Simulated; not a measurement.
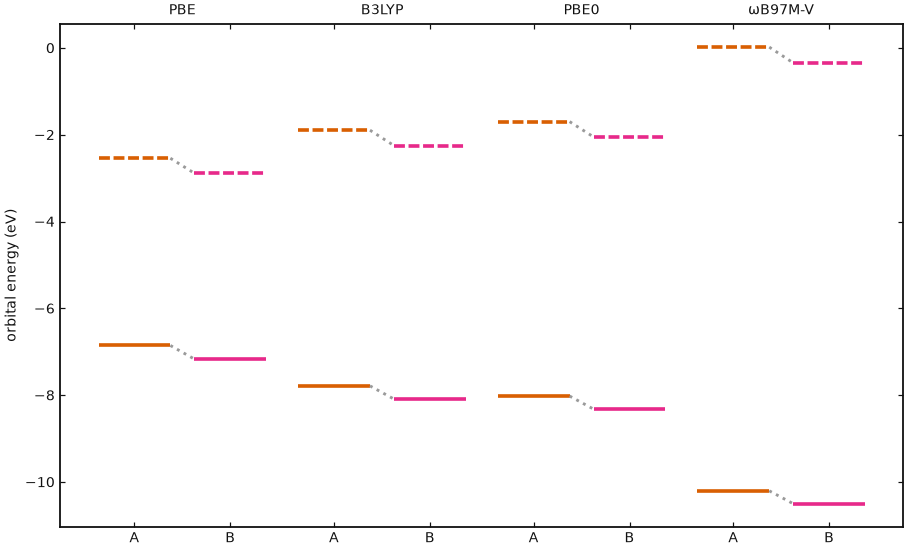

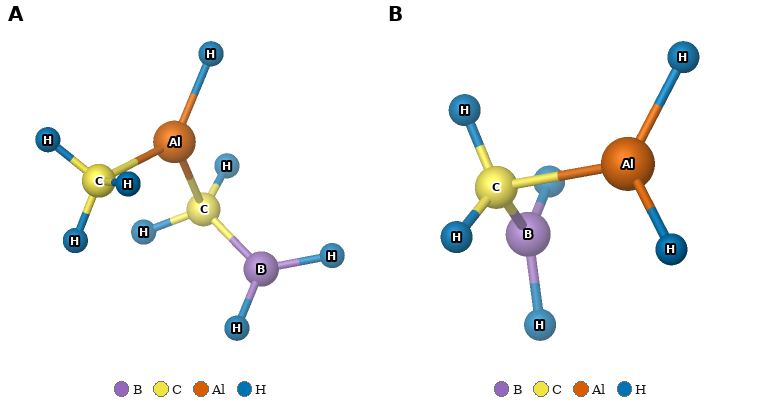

One change: A, C₂H₈AlB (SMILES B[CH2][AlH][CH3]), becomes B, CH₆AlB (SMILES B[CH2][AlH2]). CH₃ on Al is replaced by H. HOMO (solid) and LUMO (dashed) computed in def2-TZVPP at PBE0-D4/def2-TZVP geometries, both minima by their frequencies, gas phase. Empty levels above zero depend strongly on the basis.

Question: What does the change do to HOMO and LUMO?

Answer: PBE: the HOMO falls by 0.31 eV, the LUMO falls by 0.34 eV, and the separation goes from 4.31 to 4.28 eV. B3LYP: the HOMO falls by 0.30 eV, the LUMO falls by 0.35 eV, and the separation goes from 5.89 to 5.84 eV. PBE0: the HOMO falls by 0.30 eV, the LUMO falls by 0.35 eV, and the separation goes from 6.32 to 6.27 eV. ωB97M-V: the HOMO falls by 0.30 eV, the LUMO falls by 0.36 eV, and the separation goes from 10.22 to 10.16 eV.

Question: Do the functionals agree on the effect?

Answer: They agree on the direction for both levels; the HOMO shift lies between −0.31 and −0.30 eV and the LUMO shift between −0.36 and −0.34 eV, while the separations themselves differ by up to 5.9 eV between functionals.

Caveats: one conformer of each flexible molecule.
